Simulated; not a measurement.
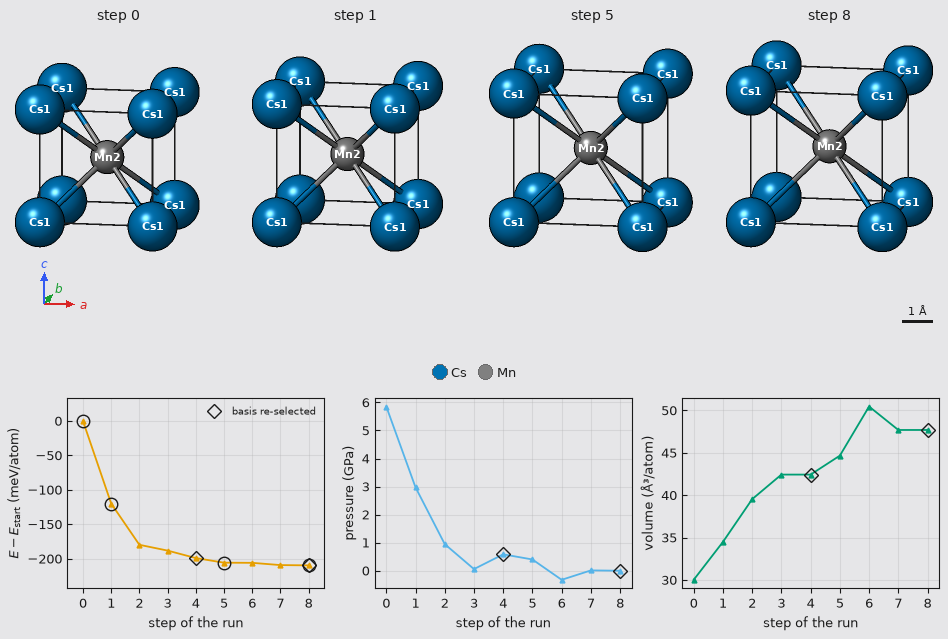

Frames of a relaxation of solid CsMn (built on the caesium chloride_221 type) (coarse preliminary run), marked on the history of the run. A ball-and-stick model of the cell of the calculation, seen slightly off an axis.

Case: caesium chloride type (Pm-3m, No. 221).

The calculation used DFT PBE, scalar-relativistic, plane waves, PAW.

The input:
```yaml
crystal:
  lattice:
    - [3.9160038254, 0.0, 0.0]
    - [0.0, 3.9160038254, 0.0]
    - [0.0, 0.0, 3.9160038254]
  atoms:
    - { symbol: Cs, position: [0.0, 0.0, 0.0] }
    - { symbol: Mn, position: [0.5, 0.5, 0.5], spin: 4.61 }
basis:
  ecutwfc: 420
kpoints:
  mp_grid: { grid: [4, 4, 4] }
hamiltonian:
  xc: pbe
scf:
  occupations: { method: gaussian, width: 0.1 }
  lower_state_search: "off"
output:
  forces: true
  stress: true
  eigenvalues: true
  populations: true
magnetization:
  spin_polarized: true
relax:
  adjacent_minimum: "off"
  f_tol: 0.04
  max_steps: 70
  cell: { stress_tol: 0.4 }
```

Command:
```bash
dft run input.yaml --threads 1 --pin off --max-ram 2560MiB --backend cpu --events-out ev --progress --plain --runs-dir out
```

### What happens along the run?

The energy falls by 210 meV per atom in 6 accepted moves (8 points after the start). All forces vanish by symmetry, so only the cell relaxes. The pressure goes from 5.85 to 0.00 GPa. At 2 points the geometry stayed and the basis and grid were re-selected for the new cell (energy shift of 10.8 meV per atom at most each time). No atom moves by more than 0.005 Å relative to the cell. Cell: a = b = c 3.916 → 4.569 Å (+16.7 %). Volume +58.9 %. Some distances before and after: Cs1–Mn2 3.391 → 3.957 Å. The space group stays Pm-3m (No. 221). Energy changes below include the shifts from bases selected anew. From step 0 to 1: volume +14.9 %, energy −120 meV per atom. From step 1 to 5: volume +29.5 %, energy −85.8 meV per atom. From step 5 to 8: volume +6.8 %, energy −3.9 meV per atom.

Limits of the set-up: the k-point mesh may be coarse for a cell with partly filled bands.

Cost: the PBE cell relaxation behind this (2 atoms in its input) needed 21 s (wall time) on one thread of Arm Neoverse V1, with a peak memory of 0.35 GiB. The host was shared, and the program was a development build.
